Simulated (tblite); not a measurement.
# C₃H₁₀FNSi: geometry relaxation (part 1 of 4)

C₃H₁₀FNSi, computed with GFN2-xTB geometry optimisation, gas phase (tblite 0.8.0).

It belongs to a series of runs on one base structure; here: Si replaced by C.

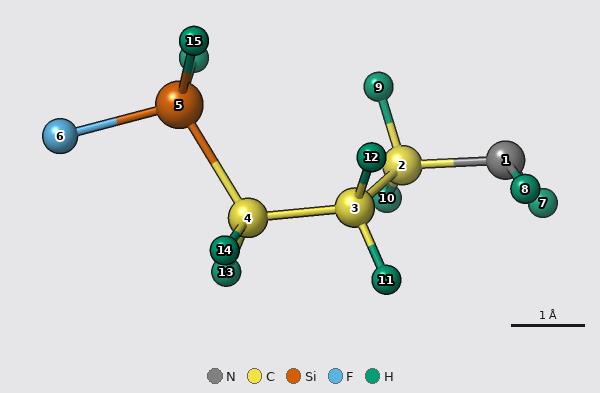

Fig. 1: The input geometry (ball-and-stick view, seen at a tilt; atoms are numbered from 1 in the order of the input). Bond lengths as drawn: C–C 1.48 Å, C–H 1.10 to 1.14 Å, C–N 1.45 Å, C–Si 1.85 Å, F–Si 1.71 Å, H–N 1.05 to 1.06 Å and H–Si 1.47 Å.

**The input**
```
{"job": {"kind": "relax", "xc": "GFN2-xTB", "basis": "xTB"}, "charge": 0, "multiplicity": 1}
N     -2.511400    -0.284300     0.472100
C     -1.082600    -0.495500     0.535400
C     -0.438700     0.024400    -0.689300
C      1.036500    -0.111100    -0.786600
Si     2.009700     0.711700     0.551500
F      3.652900     0.455000     0.171600
H     -3.031300    -1.202500     0.484100
H     -2.794500     0.173800    -0.435000
H     -0.738900     0.148400     1.406400
H     -0.869500    -1.532900     0.817900
H     -0.890200    -0.452500    -1.587900
H     -0.665800     1.132000    -0.714600
H      1.332700    -1.200000    -0.845500
H      1.347800     0.338300    -1.765900
H      1.813100     2.163800     0.481200
H      1.822800     0.140400     1.893100
```

The first line tells a small driver script what to run in tblite; the rest is the geometry in Å.

Machine: 1 CPU thread, shared host.

Command:
```bash
OMP_NUM_THREADS=1 python <driver script> task.json out
```

**What the program printed**
```
step      E/eV     max force
  0    -569.72142    2.461
  1    -570.01187    1.028
  2    -570.05021    0.377
  3    -570.06514    0.369
  4    -570.07984    0.339
  5    -570.08943    0.264
  6    -570.09857    0.248
  7    -570.10726    0.208
  8    -570.11359    0.193
  9    -570.11820    0.161
 10    -570.12200    0.162
 11    -570.12590    0.152
 12    -570.13007    0.175
 13    -570.13392    0.176
 14    -570.13726    0.155
 15    -570.14021    0.141
 16    -570.14310    0.136
 17    -570.14629    0.159
 18    -570.14943    0.124
 19    -570.15200    0.118
 20    -570.15398    0.106
 21    -570.15573    0.107
 22    -570.15776    0.119
 23    -570.16069    0.138
 24    -570.16480    0.173
 25    -570.16998    0.193
 26    -570.17569    0.210
 27    -570.18149    0.209
 28    -570.18410    0.499
 29    -570.18931    0.346
 30    -570.19610    0.206
 31    -570.20355    0.179
 32    -570.21691    0.225
 33    -570.22446    0.412
 34    -570.23513    0.313
 35    -570.24475    0.172
 36    -570.24922    0.205
 37    -570.25121    0.198
 38    -570.25390    0.132
 39    -570.25651    0.157
 40    -570.25921    0.130
 41    -570.26116    0.084
 42    -570.26216    0.056
 43    -570.26267    0.058
 44    -570.26325    0.060
 45    -570.26373    0.044
 46    -570.26405    0.036
 47    -570.26427    0.033
 48    -570.26450    0.044
 49    -570.26475    0.045
 50    -570.26494    0.027
 51    -570.26504    0.026
 52    -570.26512    0.023
 53    -570.26522    0.029
 54    -570.26533    0.026
 55    -570.26542    0.024
 56    -570.26552    0.022
 57    -570.26566    0.030
 58    -570.26584    0.038
 59    -570.26602    0.033
 60    -570.26616    0.032
 61    -570.26631    0.033
 62    -570.26652    0.045
 63    -570.26680    0.061
 64    -570.26706    0.052
 65    -570.26723    0.041
 66    -570.26736    0.027
 67    -570.26752    0.047
 68    -570.26777    0.073
 69    -570.26810    0.078
 70    -570.26838    0.055
 71    -570.26854    0.023
 72    -570.26865    0.023
 73    -570.26875    0.033
 74    -570.26886    0.038
 75    -570.26899    0.032
 76    -570.26910    0.025
 77    -570.26921    0.025
 78    -570.26932    0.040
 79    -570.26947    0.039
 80    -570.26969    0.057
 81    -570.26997    0.044
 82    -570.27029    0.046
 83    -570.27057    0.052
 84    -570.27089    0.056
 85    -570.27115    0.042
 86    -570.27130    0.022
 87    -570.27139    0.023
 88    -570.27145    0.018
 89    -570.27152    0.020
 90    -570.27158    0.013
 91    -570.27161    0.012
 92    -570.27163    0.009
```

**Trajectory as extended XYZ (Å, eV, eV/Å), 50 of the 93 frames kept, from step=0 to step=92**
```
16
Properties=species:S:1:pos:R:3:forces:R:3 step=0 energy=-569.72142
N    -2.5114   -0.2843    0.4721   -2.0410  -0.8880  -1.0490
C    -1.0826   -0.4955    0.5354   -0.1840   0.5070   1.9650
C    -0.4387    0.0244   -0.6893   -0.4530   1.1130  -1.4210
C     1.0365   -0.1111   -0.7866    1.2960  -1.2400  -1.3800
Si    2.0097    0.7117    0.5515    1.9640   0.3520   0.6010
F     3.6529    0.4550    0.1716   -1.7610   0.2850   0.4370
H    -3.0313   -1.2025    0.4841    0.6550   1.2510  -0.0080
H    -2.7945    0.1738   -0.4350    0.4590  -0.5540   1.2270
H    -0.7389    0.1484    1.4064   -0.0620  -0.6100  -0.5600
H    -0.8695   -1.5329    0.8179    0.2310   0.0770  -0.3710
H    -0.8902   -0.4525   -1.5879    0.0210   0.2660   0.3750
H    -0.6658    1.1320   -0.7146   -0.0280  -0.9610  -0.2140
H     1.3327   -1.2000   -0.8455   -0.3210   0.8790  -0.0160
H     1.3478    0.3383   -1.7659   -0.1090  -0.4200   0.5990
H     1.8131    2.1638    0.4812    0.1540  -0.1570   0.0850
H     1.8228    0.1404    1.8931    0.1800   0.1020  -0.2680
16
Properties=species:S:1:pos:R:3:forces:R:3 step=2 energy=-570.05021
N    -2.5451   -0.2990    0.4579   -0.0390   0.0370   0.3020
C    -1.0955   -0.4810    0.5670   -0.2140   0.0490  -0.1480
C    -0.4432    0.0422   -0.7106    0.1620  -0.1420   0.1400
C     1.0636   -0.1305   -0.8102    0.1150   0.1600   0.2020
Si    2.0537    0.7183    0.5615   -0.0530   0.0660   0.0240
F     3.6089    0.4628    0.1837   -0.2040   0.0820   0.1420
H    -3.0228   -1.1838    0.4832   -0.1730  -0.1980  -0.0340
H    -2.7854    0.1629   -0.4110    0.0060   0.0020   0.0540
H    -0.7397    0.1362    1.3980    0.0020  -0.0310   0.1350
H    -0.8628   -1.5298    0.8073    0.1050   0.2360  -0.2740
H    -0.8930   -0.4464   -1.5813   -0.1420   0.0850   0.0420
H    -0.6677    1.1124   -0.7229   -0.0660  -0.0550  -0.2820
H     1.3258   -1.1855   -0.8478   -0.0420  -0.1220  -0.1200
H     1.3488    0.3276   -1.7564    0.2110  -0.1520  -0.1600
H     1.8182    2.1596    0.4841    0.1580  -0.0720   0.0900
H     1.8286    0.1432    1.8862    0.1730   0.0550  -0.1130
16
Properties=species:S:1:pos:R:3:forces:R:3 step=4 energy=-570.07984
N    -2.5545   -0.3000    0.4718   -0.0970  -0.0350   0.0840
C    -1.1076   -0.4740    0.5653    0.1590   0.0200   0.0250
C    -0.4365    0.0388   -0.7070   -0.0900   0.0620  -0.0510
C     1.0739   -0.1268   -0.8049   -0.1200  -0.0840  -0.0540
Si    2.0547    0.7235    0.5651   -0.3380   0.0250   0.0110
F     3.5936    0.4685    0.1935    0.2880   0.0090   0.0220
H    -3.0310   -1.1913    0.4810   -0.0570  -0.0490  -0.0190
H    -2.7840    0.1608   -0.4024   -0.0810   0.0190   0.0980
H    -0.7405    0.1317    1.4038   -0.0570  -0.0180   0.0620
H    -0.8554   -1.5168    0.7892    0.0520   0.0490  -0.1720
H    -0.9012   -0.4407   -1.5774   -0.0110  -0.0080   0.0530
H    -0.6715    1.1057   -0.7413   -0.0010   0.0360  -0.1950
H     1.3222   -1.1889   -0.8549    0.0060  -0.0090  -0.0140
H     1.3615    0.3162   -1.7629    0.1410  -0.1200  -0.0020
H     1.8286    2.1560    0.4901    0.0990   0.1220   0.0770
H     1.8400    0.1465    1.8795    0.1080  -0.0180   0.0750
16
Properties=species:S:1:pos:R:3:forces:R:3 step=6 energy=-570.09857
N    -2.5657   -0.3035    0.4875    0.0730  -0.0770  -0.0740
C    -1.1104   -0.4659    0.5652    0.0620   0.0080   0.0330
C    -0.4372    0.0408   -0.7079   -0.1490   0.1400  -0.1400
C     1.0745   -0.1294   -0.8056   -0.1540  -0.1100  -0.1400
Si    2.0416    0.7281    0.5672    0.0750  -0.0530  -0.0670
F     3.5935    0.4748    0.2043    0.0430   0.0420   0.0500
H    -3.0407   -1.1999    0.4781    0.0620   0.0470   0.0070
H    -2.7886    0.1603   -0.3881   -0.1410   0.0400   0.1300
H    -0.7447    0.1270    1.4124   -0.0500   0.0180   0.0260
H    -0.8455   -1.5050    0.7640    0.0400  -0.1230  -0.0520
H    -0.9089   -0.4378   -1.5716   -0.0030  -0.1240  -0.0290
H    -0.6746    1.1034   -0.7686    0.0240   0.1540  -0.0950
H     1.3195   -1.1924   -0.8608    0.0010  -0.0150   0.0790
H     1.3804    0.2990   -1.7673    0.0360  -0.0640   0.0690
H     1.8431    2.1618    0.5000    0.0400   0.1680   0.0550
H     1.8559    0.1476    1.8798    0.0420  -0.0510   0.1490
16
Properties=species:S:1:pos:R:3:forces:R:3 step=8 energy=-570.11359
N    -2.5692   -0.3110    0.4979    0.1200  -0.0330  -0.0640
C    -1.1094   -0.4593    0.5646   -0.0370  -0.0280  -0.0780
C    -0.4462    0.0502   -0.7166   -0.0230   0.0390  -0.0810
C     1.0656   -0.1366   -0.8122    0.0200   0.0350   0.0420
Si    2.0335    0.7292    0.5653    0.1920  -0.0060   0.0170
F     3.5966    0.4833    0.2171   -0.1090   0.0450   0.0340
H    -3.0453   -1.2061    0.4761    0.1090  -0.0030   0.0290
H    -2.8029    0.1635   -0.3675   -0.1330   0.0860   0.0870
H    -0.7516    0.1245    1.4221   -0.0100   0.0060  -0.0490
H    -0.8341   -1.5016    0.7380    0.0240  -0.0700   0.0150
H    -0.9170   -0.4439   -1.5694   -0.0540  -0.1230  -0.0860
H    -0.6760    1.1128   -0.7996    0.0080   0.1280  -0.0230
H     1.3166   -1.1980   -0.8605   -0.0760  -0.0430   0.1220
H     1.3995    0.2798   -1.7682   -0.0570  -0.0010   0.0070
H     1.8591    2.1763    0.5127    0.0160  -0.0380   0.0330
H     1.8732    0.1458    1.8887    0.0100   0.0070  -0.0030
16
Properties=species:S:1:pos:R:3:forces:R:3 step=9 energy=-570.11820
N    -2.5670   -0.3143    0.4988    0.0570  -0.0050  -0.0210
C    -1.1085   -0.4586    0.5627   -0.0200  -0.0200  -0.1090
C    -0.4504    0.0546   -0.7218    0.0400  -0.0170  -0.0450
C     1.0622   -0.1383   -0.8136    0.0700   0.0710   0.0990
Si    2.0346    0.7291    0.5649    0.0930   0.0210   0.0560
F     3.5969    0.4867    0.2213   -0.0570   0.0290   0.0070
H    -3.0435   -1.2077    0.4764    0.0950  -0.0490   0.0270
H    -2.8111    0.1670   -0.3592   -0.1040   0.0950   0.0650
H    -0.7541    0.1241    1.4237    0.0090  -0.0130  -0.0890
H    -0.8303   -1.5031    0.7310    0.0160   0.0000   0.0110
H    -0.9204   -0.4494   -1.5710   -0.0430  -0.0590  -0.0610
H    -0.6760    1.1196   -0.8092   -0.0020   0.0390  -0.0130
H     1.3140   -1.2007   -0.8569   -0.1050  -0.0190   0.1210
H     1.4036    0.2743   -1.7680   -0.0680   0.0060  -0.0160
H     1.8640    2.1804    0.5173    0.0130  -0.1060   0.0260
H     1.8784    0.1452    1.8920    0.0060   0.0270  -0.0590
16
Properties=species:S:1:pos:R:3:forces:R:3 step=11 energy=-570.12590
N    -2.5618   -0.3196    0.4986   -0.0750   0.0140   0.0440
C    -1.1067   -0.4584    0.5537    0.0280   0.0130  -0.0770
C    -0.4544    0.0603   -0.7328    0.0720  -0.0590   0.0070
C     1.0605   -0.1377   -0.8108    0.0340   0.0450   0.0620
Si    2.0394    0.7301    0.5678   -0.1070   0.0170   0.0440
F     3.5968    0.4930    0.2271    0.0970  -0.0070  -0.0410
H    -3.0347   -1.2130    0.4783    0.0480  -0.0870  -0.0050
H    -2.8296    0.1780   -0.3426   -0.0370   0.0680   0.0520
H    -0.7570    0.1226    1.4194    0.0520  -0.0190  -0.1280
H    -0.8239   -1.5049    0.7214   -0.0020   0.0940  -0.0250
H    -0.9267   -0.4600   -1.5764    0.0440   0.0800   0.0060
H    -0.6760    1.1304   -0.8238   -0.0150  -0.1380  -0.0130
H     1.3035   -1.2046   -0.8432   -0.0970   0.0500   0.1060
H     1.4052    0.2664   -1.7678   -0.0360  -0.0070  -0.0050
H     1.8718    2.1807    0.5257    0.0000  -0.0820   0.0180
H     1.8861    0.1455    1.8941   -0.0050   0.0160  -0.0450
16
Properties=species:S:1:pos:R:3:forces:R:3 step=13 energy=-570.13392
N    -2.5613   -0.3253    0.5021   -0.0740  -0.0160   0.0560
C    -1.1054   -0.4560    0.5387   -0.0080   0.0310   0.0310
C    -0.4542    0.0631   -0.7448   -0.0160  -0.0240   0.0290
C     1.0612   -0.1341   -0.8043   -0.0710  -0.0310  -0.0510
Si    2.0409    0.7319    0.5732   -0.0600  -0.0400  -0.0450
F     3.5998    0.5006    0.2320    0.0830  -0.0200  -0.0500
H    -3.0215   -1.2253    0.4793    0.0030  -0.0370  -0.0650
H    -2.8534    0.1949   -0.3180    0.0100  -0.0020   0.0710
H    -0.7560    0.1198    1.4056    0.1000   0.0460  -0.0830
H    -0.8162   -1.5000    0.7070   -0.0210   0.0620  -0.0440
H    -0.9306   -0.4659   -1.5824    0.1300   0.1190  -0.0090
H    -0.6775    1.1322   -0.8430   -0.0270  -0.1390  -0.0070
H     1.2844   -1.2055   -0.8201   -0.0100   0.0550   0.0750
H     1.4056    0.2557   -1.7677    0.0230  -0.0250   0.0290
H     1.8812    2.1762    0.5371   -0.0330   0.0600   0.0080
H     1.8951    0.1468    1.8938   -0.0280  -0.0370   0.0570
16
Properties=species:S:1:pos:R:3:forces:R:3 step=15 energy=-570.14021
N    -2.5653   -0.3310    0.5101    0.0190  -0.0370   0.0470
C    -1.1069   -0.4517    0.5285   -0.0480   0.0110   0.0700
C    -0.4547    0.0633   -0.7519   -0.0700   0.0200   0.0040
C     1.0582   -0.1325   -0.8013   -0.0470  -0.0330  -0.0230
Si    2.0399    0.7312    0.5748    0.0810  -0.0170  -0.0320
F     3.6048    0.5057    0.2334   -0.0550  -0.0150  -0.0340
H    -3.0117   -1.2382    0.4751   -0.0200   0.0140  -0.1000
H    -2.8715    0.2078   -0.2930    0.0140  -0.0360   0.0770
H    -0.7481    0.1211    1.3901    0.0940   0.1050  -0.0010
H    -0.8110   -1.4917    0.6916   -0.0290  -0.0370  -0.0040
H    -0.9260   -0.4630   -1.5887    0.0870   0.0140  -0.1030
H    -0.6811    1.1255   -0.8600   -0.0450   0.0500   0.0100
H     1.2689   -1.2039   -0.7973    0.0580  -0.0300   0.0290
H     1.4086    0.2447   -1.7665    0.0390  -0.0320   0.0170
H     1.8871    2.1761    0.5471   -0.0460   0.0650  -0.0010
H     1.9012    0.1455    1.8966   -0.0330  -0.0420   0.0430
16
Properties=species:S:1:pos:R:3:forces:R:3 step=17 energy=-570.14629
N    -2.5681   -0.3388    0.5215    0.0400  -0.0230   0.0490
C    -1.1098   -0.4475    0.5239    0.0100  -0.0100   0.0110
C    -0.4601    0.0645   -0.7582   -0.0140   0.0340  -0.0470
C     1.0518   -0.1332   -0.7990    0.0600   0.0080   0.0780
Si    2.0421    0.7298    0.5748    0.0440   0.0560   0.0560
F     3.6081    0.5084    0.2305   -0.1030  -0.0180  -0.0290
H    -3.0040   -1.2497    0.4629   -0.0300   0.0090  -0.0960
H    -2.8870    0.2176   -0.2642    0.0200  -0.0120   0.0700
H    -0.7330    0.1310    1.3745    0.0190   0.0710   0.0260
H    -0.8092   -1.4865    0.6783   -0.0210  -0.0530   0.0600
H    -0.9141   -0.4588   -1.6030   -0.0120  -0.0640  -0.1120
H    -0.6882    1.1229   -0.8736   -0.0470   0.1500   0.0240
H     1.2588   -1.2042   -0.7732    0.0590  -0.0600  -0.0240
H     1.4136    0.2324   -1.7640    0.0190  -0.0480   0.0030
H     1.8881    2.1800    0.5558   -0.0320  -0.0390  -0.0070
H     1.9033    0.1411    1.9017   -0.0120  -0.0020  -0.0630
16
Properties=species:S:1:pos:R:3:forces:R:3 step=19 energy=-570.15200
N    -2.5683   -0.3483    0.5354    0.0160  -0.0150   0.0290
C    -1.1106   -0.4442    0.5198    0.0640  -0.0090  -0.0590
C    -0.4664    0.0683   -0.7682    0.0600   0.0140  -0.0500
C     1.0485   -0.1339   -0.7922    0.0590   0.0150   0.0590
Si    2.0456    0.7315    0.5781   -0.0920   0.0520   0.0530
F     3.6064    0.5091    0.2242   -0.0410  -0.0230  -0.0340
H    -2.9973   -1.2602    0.4436   -0.0110  -0.0010  -0.0720
H    -2.9011    0.2272   -0.2302    0.0330   0.0410   0.0660
H    -0.7165    0.1456    1.3589   -0.0730  -0.0240  -0.0130
H    -0.8094   -1.4849    0.6708    0.0070   0.0190   0.0920
H    -0.9016   -0.4581   -1.6245   -0.0480  -0.0200   0.0110
H    -0.6981    1.1291   -0.8841   -0.0040   0.0360   0.0210
H     1.2527   -1.2073   -0.7497    0.0230   0.0050  -0.0460
H     1.4189    0.2172   -1.7602    0.0180  -0.0540   0.0270
H     1.8859    2.1817    0.5637   -0.0190  -0.0500  -0.0060
H     1.9037    0.1362    1.9031    0.0080   0.0140  -0.0790
16
Properties=species:S:1:pos:R:3:forces:R:3 step=21 energy=-570.15573
N    -2.5669   -0.3555    0.5453    0.0190  -0.0220  -0.0300
C    -1.1081   -0.4426    0.5143    0.0150  -0.0090  -0.0270
C    -0.4667    0.0716   -0.7771    0.0270  -0.0210   0.0170
C     1.0499   -0.1340   -0.7855   -0.0310  -0.0130  -0.0480
Si    2.0433    0.7356    0.5827   -0.0750  -0.0180  -0.0380
F     3.6006    0.5083    0.2187   -0.0190  -0.0120  -0.0260
H    -2.9944   -1.2659    0.4269    0.0250   0.0030  -0.0560
H    -2.9067    0.2355   -0.2051    0.0250   0.0810   0.0660
H    -0.7120    0.1527    1.3496   -0.0800  -0.0400  -0.0280
H    -0.8085   -1.4829    0.6723    0.0410   0.0440   0.0660
H    -0.8975   -0.4589   -1.6362   -0.0160   0.0380   0.0790
H    -0.7040    1.1352   -0.8894    0.0460  -0.0820   0.0040
H     1.2513   -1.2090   -0.7395    0.0030   0.0380  -0.0150
H     1.4243    0.2043   -1.7560    0.0460  -0.0140   0.0210
H     1.8832    2.1807    0.5680   -0.0270   0.0420  -0.0030
H     1.9045    0.1338    1.8995    0.0000  -0.0140   0.0170
16
Properties=species:S:1:pos:R:3:forces:R:3 step=23 energy=-570.16069
N    -2.5634   -0.3674    0.5565    0.0110  -0.0280  -0.1130
C    -1.1043   -0.4410    0.5047   -0.0710  -0.0150   0.0810
C    -0.4648    0.0740   -0.7874   -0.0530  -0.0610   0.0750
C     1.0500   -0.1350   -0.7804   -0.0640  -0.0360  -0.1170
Si    2.0338    0.7401    0.5858    0.0440  -0.0510  -0.0780
F     3.5894    0.5069    0.2102   -0.0410   0.0100  -0.0090
H    -2.9887   -1.2739    0.3988    0.0550   0.0230  -0.0620
H    -2.9127    0.2546   -0.1639    0.0050   0.0930   0.0710
H    -0.7139    0.1586    1.3361   -0.0210   0.0300   0.0250
H    -0.8022   -1.4761    0.6787    0.0750  -0.0090   0.0090
H    -0.8952   -0.4574   -1.6449   -0.0050   0.0240   0.0450
H    -0.7076    1.1369   -0.8982    0.0800  -0.0920  -0.0050
H     1.2494   -1.2090   -0.7278   -0.0120  -0.0070   0.0300
H     1.4373    0.1849   -1.7497    0.0540   0.0610  -0.0410
H     1.8783    2.1831    0.5744   -0.0400   0.0890  -0.0020
H     1.9071    0.1297    1.8958   -0.0170  -0.0300   0.0910
16
Properties=species:S:1:pos:R:3:forces:R:3 step=24 energy=-570.16480
N    -2.5601   -0.3787    0.5636   -0.0130  -0.0220  -0.1540
C    -1.1024   -0.4401    0.4980   -0.0970  -0.0170   0.1420
C    -0.4643    0.0742   -0.7945   -0.0790  -0.0780   0.0840
C     1.0483   -0.1367   -0.7785   -0.0330  -0.0380  -0.1160
Si    2.0254    0.7430    0.5867    0.1000  -0.0410  -0.0520
F     3.5790    0.5055    0.2018   -0.0430   0.0250   0.0010
H    -2.9820   -1.2807    0.3715    0.0600   0.0470  -0.0820
H    -2.9177    0.2745   -0.1250   -0.0020   0.0680   0.0850
H    -0.7159    0.1651    1.3243    0.0190   0.0880   0.0790
H    -0.7948   -1.4700    0.6852    0.0850  -0.0500  -0.0280
H    -0.8929   -0.4552   -1.6516   -0.0230  -0.0180  -0.0010
H    -0.7088    1.1358   -0.9058    0.0870  -0.0600  -0.0050
H     1.2474   -1.2092   -0.7163   -0.0240  -0.0540   0.0470
H     1.4503    0.1691   -1.7451    0.0300   0.1040  -0.0840
H     1.8724    2.1873    0.5799   -0.0420   0.0610  -0.0020
H     1.9086    0.1252    1.8947   -0.0250  -0.0150   0.0880
16
Properties=species:S:1:pos:R:3:forces:R:3 step=26 energy=-570.17569
N    -2.5522   -0.4044    0.5677   -0.0360   0.0110  -0.0560
C    -1.1005   -0.4414    0.4936   -0.0070   0.0090   0.1540
C    -0.4646    0.0679   -0.8031   -0.0310  -0.0660   0.0260
C     1.0447   -0.1431   -0.7813    0.0820  -0.0260  -0.0020
Si    2.0072    0.7477    0.5859    0.0910   0.0030   0.0490
F     3.5518    0.5003    0.1781    0.0320   0.0570   0.0170
H    -2.9658   -1.2886    0.2996    0.0100   0.0470  -0.1630
H    -2.9204    0.3222   -0.0359   -0.0280  -0.0020   0.0550
H    -0.7235    0.1854    1.3052    0.0500   0.1390   0.1490
H    -0.7743   -1.4601    0.7089    0.0500  -0.0610  -0.0860
H    -0.8903   -0.4507   -1.6638   -0.0840  -0.1200  -0.0530
H    -0.7041    1.1284   -0.9142    0.0560   0.0200  -0.0020
H     1.2472   -1.2119   -0.6949   -0.0460  -0.1160   0.0360
H     1.4801    0.1437   -1.7393   -0.0880   0.1310  -0.1220
H     1.8509    2.1988    0.5876   -0.0250  -0.0840   0.0000
H     1.9064    0.1147    1.8944   -0.0260   0.0580  -0.0030
```

The GFN2-xTB geometry optimisation behind this (16 atoms in its input) needed 0.53 s (wall time) on one thread of Arm Neoverse V1, with a peak memory of 0.18 GiB. The machine was shared with other jobs.
